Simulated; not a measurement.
# SiC/NbB2: a contact from a semiconductor to a metal

Aim: where the metal's Fermi level sits in the semiconductor's gap in SiC/NbB2, and what the stack passes. The semiconductor is SiC zinc blende(111), undoped, with its far face capped by hydrogen, and the metal is NbB2 AlB2(0001), with SiC wurtzite(0001) between them (whole bilayers). After relaxation the nearest pair at the metal is B–Si at 2.87 Å, at a slant, too long for a bond. The common net has a side of 3.09 Å, which strains the semiconductor by -0.2 %, the layer between by +0.0 % and the metal by -0.6 %, against typed lattice constants near PBE's. The first steps treat the bulk crystals alone.

Calculated with an electronic-structure code; PBE DFT, plane waves, PAW files; PAW set soft_1, in the first sound run; inputs show where later runs differ.

## (1) Set-up

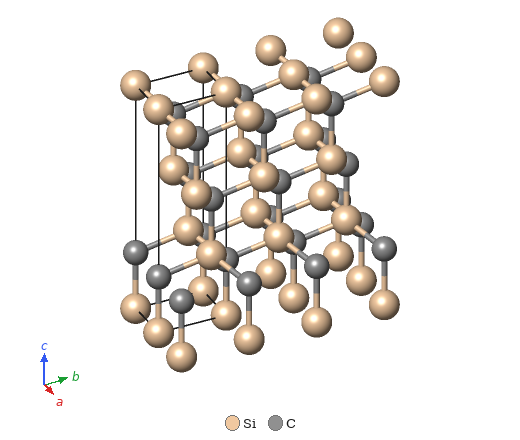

The starting structure, seen slightly off an axis (silicon light orange, carbon grey). 2×3×1 cells are drawn. Bonds to atoms that aren't drawn are left out. Some periodic images of atoms are drawn too.

Structure file:

```cif
data_structure
_symmetry_space_group_name_H-M 'P 1'
_symmetry_Int_Tables_number 1
_cell_length_a 3.0900
_cell_length_b 3.0900
_cell_length_c 7.5986
_cell_angle_alpha 90.000
_cell_angle_beta 90.000
_cell_angle_gamma 120.000
_cell_volume 62.83
loop_
_atom_site_label
_atom_site_type_symbol
_atom_site_fract_x
_atom_site_fract_y
_atom_site_fract_z
_atom_site_occupancy
Si1 Si 0.00000 0.00000 0.00000 1
C2 C 0.00000 0.00000 0.25000 1
Si3 Si 0.33333 0.66667 0.33333 1
C4 C 0.33333 0.66667 0.58333 1
Si5 Si 0.66667 0.33333 0.66667 1
C6 C 0.66667 0.33333 0.91667 1
```

## (2) Layer spacing of the electrode, 6 atoms, electrode SiC zinc blende(111)

The electrode is held to the junction's net and relaxed along the normal; its spacing is used for the ideal lead layers.

File input.yaml:

```yaml
crystal:
  lattice:
    - [3.09, 0.0, 0.0]
    - [-1.545, 2.6760184977, 0.0]
    - [0.0, 0.0, 7.5986039995]
  atoms:
    - { symbol: Si, position: [0.0, 0.0, 0.0] }
    - { symbol: C, position: [0.0, 0.0, 0.25] }
    - { symbol: Si, position: [0.3333333333, 0.6666666667, 0.3333333333] }
    - { symbol: C, position: [0.3333333333, 0.6666666667, 0.5833333333] }
    - { symbol: Si, position: [0.6666666667, 0.3333333333, 0.6666666667] }
    - { symbol: C, position: [0.6666666667, 0.3333333333, 0.9166666667] }
kpoints:
  mp_grid: { grid: [12, 12, 4] }
scf:
  occupations: { method: fermi_dirac, width: 0.1 }
  max_iter: 150
hamiltonian:
  xc: pbe
  pseudopotentials: { kind: paw, paw: { folder: soft_1 } }
relax:
  f_tol: 0.01
  max_steps: 40
  cell: { fix: [a, b, angles] }
```

Command:

```console
dft run input.yaml --threads 4 --pin off --max-ram 10240MiB --backend cpu --events-out ev --progress --plain --runs-dir out
```

Numbers of over 12 decimals in the logs are rounded to 6 here.

Log:

```text
Engine: dft, aarch64-unknown-linux-gnu
Pseudopotentials: kind: paw
Pseudopotential: Si, paw, valence charge 4, recommended cutoff 420 eV (normal), soft_1/Si.paw
Pseudopotential: C, paw, valence charge 4, recommended cutoff 420 eV (normal), soft_1/C.paw
Functional definition: PBE
  parameter kappa = 0.804
  parameter beta = 0.066725
  exchange = pbe_x(kappa = kappa, mu = beta*pi^2/3)
  correlation = pbe_c(beta = beta)
Crystal: 6 atoms, lattice volume = 62.832 Å³
Basis set: ecut = 420 eV, 1225 PW (Γ), exchange–correlation on 48×48×108 points (8 copies of the dense FFT grid, shifted against one another)
Bands: 18, of which v1, the nominal top of the filled ones, is band 12 counted from 1 (11 counted from 0)
Symmetry: 18 space group operations
Space group: R3m (ITA 160), of the structure as read, at distance tolerance 4.0e-5 Å
k-points: 69 of 576 (time reversal used)
Non-local potential: Si, projectors of the file, l = 0: 2, l = 1: 2, l = 2: 1
Non-local potential: C, projectors of the file, l = 0: 2, l = 1: 2, l = 2: 1
PAW form: soft (Blöchl's): semilocal exchange-correlation on the pseudo side does not see the compensation charge
PAW one-centre angular grid: Si, 110 points (default); XC on 64 Gauss nodes
PAW one-centre angular grid: C, 110 points (default); XC on 64 Gauss nodes
Initial density: superposition of atomic densities (chi_scale 0.1, normalization cell, long waves kept (reshape's long-wave potential 0.00 eV rms))
Initial wavefunctions: pseudopotential atomic-orbital guess
Functional: x = pbe(κ = 0.804, μ = 0.219515), c = pbe(β = 0.066725)
SCF iter   1: F=—  HF=-2665.879087 eV  |F-HF|=—  |Δ(HF+E_count)|=         —  Δρ=1.36e-1  dr2=1.43e1  ethr=3.10e-3  ⟨swp⟩=6.0  Hψ=7396  notcnv=0
preconditioner: auto → none  [insulator: Δε(μ)=3.252 eV  Ē_g=12.679 eV  σ=0.100 eV  W_gap=1.00  n_scr=4 (ndim 8)  ℏωp=22.9 eV  f_vac=0.000  D(μ)=0.00/eV (n_scr^D=0)  ε∞_Penn≈4.3]
SCF iter   2: F=—  HF=-2661.564669 eV  |F-HF|=—  |Δ(HF+E_count)|=    4.31e0  Δρ=3.42e-2  dr2=5.22e-1  ethr=3.10e-3  ⟨swp⟩=3.6  Hψ=3327  notcnv=0  defer=102
SCF iter   3: F=—  HF=-2661.487035 eV  |F-HF|=—  |Δ(HF+E_count)|=   7.76e-2  Δρ=1.23e-2  dr2=5.04e-2  ethr=2.18e-3  ⟨swp⟩=2.5  Hψ=1979  notcnv=0  defer=102
SCF iter   4: F=—  HF=-2661.487356 eV  |F-HF|=—  |Δ(HF+E_count)|=   3.21e-4  Δρ=4.78e-4  dr2=7.59e-5  ethr=2.10e-4  ⟨swp⟩=1.4  Hψ=1234  notcnv=0  defer=102
SCF iter   5: F=—  HF=-2661.487476 eV  |F-HF|=—  |Δ(HF+E_count)|=   1.20e-4  Δρ=8.19e-5  dr2=1.78e-6  ethr=3.16e-7  ⟨swp⟩=2.1  Hψ=2072  notcnv=0  defer=102
SCF iter   6: F=-2661.487477 eV  HF=-2661.487477 eV  |F-HF|=1.22e-8  |Δ(HF+E_count)|=   3.86e-7  Δρ=8.74e-6  dr2=2.10e-8  ethr=4.17e-10  ⟨swp⟩=5.2  Hψ=4637  notcnv=0
SCF 1 converged in 6 iterations: F = -2661.487477 eV  dr2 = 2.10e-8
  greatest PAW one-centre occupation: 0.646 electrons in one spin orbital (limit 2), on the C atom at site 5 (counted from 0), in its partial waves of l = 0
relax step   1: F+E_penalty+E_count = -2661.48747689 eV  Δ(F+E_penalty+E_count) = +0.000e0 eV  max|allowed force component| = 3.410e-2 eV/Å  Δτ_max = 0.0000 Å  P = +0.605 GPa  Ω = 62.832 Å³  fix = [a, b, alpha, beta, gamma]  reactions: a +1.294, b +1.294 GPa  (6 SCF iters, dr2 threshold 1.00e-7 eV, accepted)
Crystal: 6 atoms, lattice volume = 62.780 Å³
Initial density: handed on by an earlier stage of this run
Initial wavefunctions: those handed on with the density
iter 1 solved again at ethr=1.73e-7 eV; its pass at ethr=3.10e-3 eV (dr2=4.15e-5 eV) is discarded
SCF iter   1: F=—  HF=-2661.487738 eV  |F-HF|=—  |Δ(HF+E_count)|=         —  Δρ=2.41e-4  dr2=4.12e-5  ethr=1.73e-7  ⟨swp⟩=2.4  Hψ=7267  notcnv=0
preconditioner: auto → none  [insulator: Δε(μ)=1.367 eV  Ē_g=11.893 eV  σ=0.100 eV  W_gap=1.00  n_scr=4 (ndim 8)  ℏωp=23.0 eV  f_vac=0.000  D(μ)=0.00/eV (n_scr^D=0)  ε∞_Penn≈4.7]
SCF iter   2: F=—  HF=-2661.487695 eV  |F-HF|=—  |Δ(HF+E_count)|=   4.34e-5  Δρ=6.15e-5  dr2=1.91e-6  ethr=1.72e-7  ⟨swp⟩=2.5  Hψ=1964  notcnv=0
iter 3 did not close the SCF: its close was put off for the readings that it lacked (scf_convergence_deferred on its scf_iter line)
SCF iter   3: F=-2661.487694 eV  HF=-2661.487694 eV  |F-HF|=4.92e-9  |Δ(HF+E_count)|=   4.68e-7  Δρ=1.69e-5  dr2=1.04e-7  ethr=7.98e-9  ⟨swp⟩=2.4  Hψ=2089  notcnv=0
iter 4 did not close the SCF: its close was put off for the readings that it lacked (scf_convergence_deferred on its scf_iter line)
SCF iter   4: F=-2661.487694 eV  HF=-2661.487694 eV  |F-HF|=1.97e-9  |Δ(HF+E_count)|=   1.14e-8  Δρ=2.89e-6  dr2=2.44e-9  ethr=4.32e-10  ⟨swp⟩=2.0  Hψ=2070  notcnv=0
iter 5 did not close the SCF: its close was put off for the readings that it lacked (scf_convergence_deferred on its scf_iter line)
SCF iter   5: F=-2661.487694 eV  HF=-2661.487694 eV  |F-HF|=3.77e-11  |Δ(HF+E_count)|=   2.20e-9  Δρ=3.43e-7  dr2=4.32e-11  ethr=1.02e-11  ⟨swp⟩=2.8  Hψ=2159  notcnv=0
SCF iter   6: F=-2661.487694 eV  HF=-2661.487694 eV  |F-HF|=1.82e-12  |Δ(HF+E_count)|=  4.59e-11  Δρ=6.49e-8  dr2=1.16e-12  ethr=1.00e-12  ⟨swp⟩=1.0  Hψ=2842  notcnv=0
SCF 2 converged in 6 iterations: F = -2661.487694 eV  dr2 = 1.16e-12
relax step   2: F+E_penalty+E_count = -2661.48769417 eV  Δ(F+E_penalty+E_count) = -2.173e-4 eV  max|allowed force component| = 2.843e-2 eV/Å  Δτ_max = 0.0000 Å  P = +0.784 GPa  Ω = 62.780 Å³  energy of the carried Pulay correction = +4.657e-5 eV  fix = [a, b, alpha, beta, gamma]  reactions: a +1.330, b +1.330 GPa  (6 SCF iters, dr2 threshold 6.00e-7 eV, accepted)
Crystal: 6 atoms, lattice volume = 62.752 Å³
iter 1 solved again at ethr=8.50e-8 eV; its pass at ethr=3.10e-3 eV (dr2=2.04e-5 eV) is discarded
SCF iter   1: F=—  HF=-2661.487832 eV  |F-HF|=—  |Δ(HF+E_count)|=         —  Δρ=1.88e-4  dr2=2.23e-5  ethr=8.50e-8  ⟨swp⟩=2.4  Hψ=6993  notcnv=0
preconditioner: auto → none  [insulator: Δε(μ)=1.364 eV  Ē_g=11.896 eV  σ=0.100 eV  W_gap=1.00  n_scr=4 (ndim 8)  ℏωp=23.0 eV  f_vac=0.000  D(μ)=0.00/eV (n_scr^D=0)  ε∞_Penn≈4.7]
SCF iter   2: F=—  HF=-2661.487792 eV  |F-HF|=—  |Δ(HF+E_count)|=   3.98e-5  Δρ=5.36e-5  dr2=1.32e-6  ethr=8.50e-8  ⟨swp⟩=2.5  Hψ=1950  notcnv=0
iter 3 did not close the SCF: its close was put off for the readings that it lacked (scf_convergence_deferred on its scf_iter line)
SCF iter   3: F=-2661.487792 eV  HF=-2661.487792 eV  |F-HF|=4.19e-9  |Δ(HF+E_count)|=   4.40e-7  Δρ=1.17e-5  dr2=4.45e-8  ethr=5.50e-9  ⟨swp⟩=2.7  Hψ=2067  notcnv=0
iter 4 did not close the SCF: its close was put off for the readings that it lacked (scf_convergence_deferred on its scf_iter line)
SCF iter   4: F=-2661.487792 eV  HF=-2661.487792 eV  |F-HF|=3.19e-10  |Δ(HF+E_count)|=   1.19e-9  Δρ=2.51e-6  dr2=1.97e-9  ethr=1.86e-10  ⟨swp⟩=2.2  Hψ=2047  notcnv=0
iter 5 did not close the SCF: its close was put off for the readings that it lacked (scf_convergence_deferred on its scf_iter line)
SCF iter   5: F=-2661.487792 eV  HF=-2661.487792 eV  |F-HF|=2.00e-11  |Δ(HF+E_count)|=  4.98e-10  Δρ=2.66e-7  dr2=2.53e-11  ethr=8.21e-12  ⟨swp⟩=2.1  Hψ=2068  notcnv=0
SCF iter   6: F=-2661.487792 eV  HF=-2661.487792 eV  |F-HF|=4.55e-13  |Δ(HF+E_count)|=  2.41e-11  Δρ=4.85e-8  dr2=6.11e-13  ethr=1.00e-12  ⟨swp⟩=1.0  Hψ=2760  notcnv=0
SCF 3 converged in 6 iterations: F = -2661.487792 eV  dr2 = 6.11e-13
relax step   3: F+E_penalty+E_count = -2661.48779176 eV  Δ(F+E_penalty+E_count) = -9.759e-5 eV  max|allowed force component| = 9.669e-3 eV/Å  Δτ_max = 0.0004 Å  P = +0.879 GPa  Ω = 62.752 Å³  energy of the carried Pulay correction = +7.115e-5 eV  fix = [a, b, alpha, beta, gamma]  reactions: a +1.320, b +1.320 GPa  (6 SCF iters, dr2 threshold 2.35e-7 eV, accepted)
Initial wavefunctions: pseudopotential atomic-orbital guess (no wavefunctions were taken with the density)
iter 1 solved again at ethr=9.47e-8 eV; its pass at ethr=3.10e-3 eV (dr2=2.27e-5 eV) is discarded
SCF iter   1: F=—  HF=-2661.487755 eV  |F-HF|=—  |Δ(HF+E_count)|=         —  Δρ=5.19e-6  dr2=4.58e-9  ethr=9.47e-8  ⟨swp⟩=3.7  Hψ=11313  notcnv=0
eigensolver tolerance schedule: the retry pair's looser diagonalisation over-reported the residual by 4961.30 of it (diagonalisation noise at 0.18 of the residual, at the tolerance the schedule requests for it); recorded, not acted on — ethr = c·dr2/N_el stays at c = 1.0e-1
preconditioner: auto → none  [insulator: Δε(μ)=1.363 eV  Ē_g=11.896 eV  σ=0.100 eV  W_gap=1.00  n_scr=4 (ndim 8)  ℏωp=23.0 eV  f_vac=0.000  D(μ)=0.00/eV (n_scr^D=0)  ε∞_Penn≈4.7]
SCF iter   2: F=—  HF=-2661.487725 eV  |F-HF|=—  |Δ(HF+E_count)|=   2.97e-5  Δρ=2.87e-6  dr2=2.00e-9  ethr=1.91e-11  ⟨swp⟩=3.5  Hψ=2944  notcnv=0
SCF iter   3: F=—  HF=-2661.487725 eV  |F-HF|=—  |Δ(HF+E_count)|=  4.36e-10  Δρ=1.94e-6  dr2=6.60e-10  ethr=8.31e-12  ⟨swp⟩=1.0  Hψ=1242  notcnv=0
iter 4 did not close the SCF: its close was put off for the readings that it lacked (scf_convergence_deferred on its scf_iter line)
SCF iter   4: F=-2661.487725 eV  HF=-2661.487725 eV  |F-HF|=1.46e-11  |Δ(HF+E_count)|=  9.11e-10  Δρ=2.51e-7  dr2=1.18e-11  ethr=2.75e-12  ⟨swp⟩=2.5  Hψ=2033  notcnv=0
iter 5 did not close the SCF: its close was put off for the readings that it lacked (scf_convergence_deferred on its scf_iter line)
SCF iter   5: F=-2661.487725 eV  HF=-2661.487725 eV  |F-HF|=2.73e-12  |Δ(HF+E_count)|=  2.09e-11  Δρ=1.32e-7  dr2=6.93e-12  ethr=1.00e-12  ⟨swp⟩=1.0  Hψ=1242  notcnv=0
iter 6 did not close the SCF: its close was put off for the readings that it lacked (scf_convergence_deferred on its scf_iter line)
SCF iter   6: F=-2661.487725 eV  HF=-2661.487725 eV  |F-HF|=9.09e-13  |Δ(HF+E_count)|=    0.00e0  Δρ=5.91e-8  dr2=1.06e-12  ethr=1.00e-12  ⟨swp⟩=1.0  Hψ=1242  notcnv=0
iter 7 did not close the SCF: its close was put off for the readings that it lacked (scf_convergence_deferred on its scf_iter line)
SCF iter   7: F=-2661.487725 eV  HF=-2661.487725 eV  |F-HF|=4.55e-13  |Δ(HF+E_count)|=  9.09e-13  Δρ=3.53e-8  dr2=4.30e-13  ethr=1.00e-12  ⟨swp⟩=1.0  Hψ=1242  notcnv=0
SCF iter   8: F=-2661.487725 eV  HF=-2661.487725 eV  |F-HF|=0.00e0  |Δ(HF+E_count)|=  4.55e-13  Δρ=1.40e-8  dr2=5.57e-14  ethr=1.00e-12  ⟨swp⟩=2.0  Hψ=3478  notcnv=0
SCF 4 converged in 8 iterations: F = -2661.487725 eV  dr2 = 5.57e-14
relax step   4: F+E_penalty+E_count = -2661.48772506 eV  Δ(F+E_penalty+E_count) = +6.670e-5 eV  max|allowed force component| = 9.678e-3 eV/Å  Δτ_max = 0.0000 Å  P = +0.877 GPa  Ω = 62.752 Å³  fix = [a, b, alpha, beta, gamma]  reactions: a +1.319, b +1.319 GPa  stress off target by 6.80e-3 GPa on what of the cell is left free  SCF on the basis re-selected at this cell (its energy is not comparable with the rows above)  (8 SCF iters)
basis re-selected at this cell: Δ(F+E_penalty+E_count) = +6.670e-5 eV, ΔP = -0.002 GPa vs the last step (what re-selecting the basis moved, of the pressure what is left beyond the Pulay correction that the steps carried, after the strain that the cell walked since its last selection, with what the two solves' SCF thresholds leave and, on support functions, any second-order correction that the steps lacked; it is no m [...]
SCF converged after 8 iterations
Free energy (F): -2661.487725 eV
Harris-Foulkes:  -2661.487725 eV  (|F-HF|=0.00e0)
Internal energy: -2661.487670 eV  (E = F + TS)
E sigma→0 (E₀):  -2661.487698 eV
Entropy (-TS):   -0.000055 eV (-0.009 meV/atom)
Fermi energy:    10.123389 eV
--- Per-component energies (eV) ---
  E_band       = 83.458822
  E_kinetic    = 398.333979
  E_local      = -288.320180  (includes V_loc(G=0)·N_el)
  E_nonlocal   = 135.150140
  E_hartree    = 95.808743
  E_xc         = -316.417566
  E_vxc        = -325.322051  (∫ρ·V_xc dr)
  E_paw        = -1834.771163  (= ΣΔE_a)
  E_vpaw       = -28.000705  (= ΣTr[D̂ρ^β])
  E_aug_tail   = 0.000155  (compensation charges beyond the density's cutoff)
  E_ewald      = -851.271778
  E_smearing   = -0.000055  (= −TS)
  E_closure    = -0.000000  (closes the sum)
  Σ components = -2661.487725   (vs F -2661.487725, Δ=0.00e0)
--- Forces (eV/Å), atoms counted from 1 ---
  atom   1  Si    -0.00000000     0.00000000     0.00967845
  atom   2  C      0.00000000    -0.00000000    -0.00967727
  atom   3  Si    -0.00000000     0.00000000     0.00967845
  atom   4  C      0.00000000    -0.00000000    -0.00967727
  atom   5  Si    -0.00000000     0.00000000     0.00967845
  atom   6  C      0.00000000    -0.00000000    -0.00967727
  max |Σ_I F_I| component: 3.53e-6 eV/Å
--- Stress (GPa, compression-positive) ---
        1.318865       0.000000      -0.000000
        0.000000       1.318865      -0.000000
       -0.000000      -0.000000      -0.006797
  P = ⅓ Tr σ = 0.8770 GPa (8.770 kbar)
--- Relaxed structure (3 steps of the walk, 3 accepted, 1 SCFs on fresh bases) ---
  F+E_penalty+E_count = -2661.48772506 eV   max|allowed force component| = 9.678e-3 eV/Å   (the final SCF, on the basis selected at the relaxed cell)
  cell:  # Å, volume = 62.7519 Å³
    - [3.090000, 0, 0]
    - [-1.545000, 2.676018, 0]
    - [0, 0, 7.588904]
  atoms:
    - { symbol: Si, position: [0, 0, 4.858719526771375e-5] }
    - { symbol: C, position: [0, 0, 0.249951] }
    - { symbol: Si, position: [0.333333, 0.666667, 0.333382] }
    - { symbol: C, position: [0.333333, 0.666667, 0.583285] }
    - { symbol: Si, position: [0.666667, 0.333333, 0.666715] }
    - { symbol: C, position: [0.666667, 0.333333, 0.916618] }
```

Elapsed: 15 s, on 4 threads of Arm Neoverse N1, shared host; peak memory 0.42 GiB.

The steps of the relaxation:

```
step  energy less that of the first step (eV)  largest force component (eV/Å)  pressure (GPa)  volume (Å³)
   1                                   0.0000                          0.0341            0.60        62.83
   2                                  -0.0002                          0.0284            0.78        62.78
   3                                  -0.0003                          0.0097            0.88        62.75
  4*                                  -0.0002                          0.0097            0.88        62.75
```

Relaxation steps marked * repeat the geometry before them on a plane-wave basis chosen anew for their cell, so energy and pressure can jump there.

The run keeps the 18 symmetry operations that it works with, so distortions that break them were not tested.

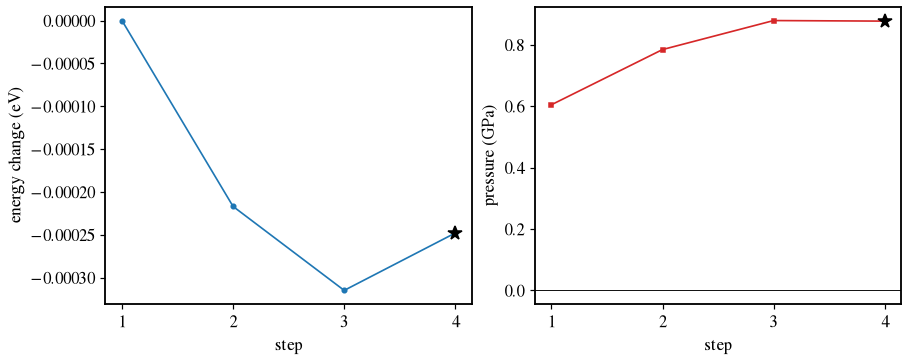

Energy and pressure along the relaxation. Stars mark steps on a basis chosen anew.

```
     cell as run  before  after  change
           a (Å)   3.090  3.090  +0.0 %
           b (Å)   3.090  3.090  +0.0 %
           c (Å)   7.599  7.589  -0.1 %
volume (Å³/atom)   10.47  10.46  -0.1 %
```

The relaxed structure:

```xyz
6
Lattice="3.0900 0.0000 0.0000 -1.5450 2.6760 0.0000 0.0000 0.0000 7.5889" Properties=species:S:1:pos:R:3 pbc="T T T"
Si    0.0000    0.0000    0.0004
C     0.0000    0.0000    1.8969
Si    0.0000    1.7840    2.5300
C     0.0000    1.7840    4.4265
Si    1.5450    0.8920    5.0596
C     1.5450    0.8920    6.9561
```

Numbers from this step:

- free energy: -2661.4877 eV
- Fermi energy: 10.12 eV
- pressure: 0.8770 GPa

The cell shrank by 0.1 % in volume.

(Continued in part 2 of 6.)

[Logs are printed without paths, hosts, clocks, repeated set-up lines and the standing remarks that a program may print on its own settings, such as how far it seeks lower states.]

[Hosts, paths, dates, database ids (printed as entryN), source tags and the programs' standing remarks are cut or masked in the printed files.]
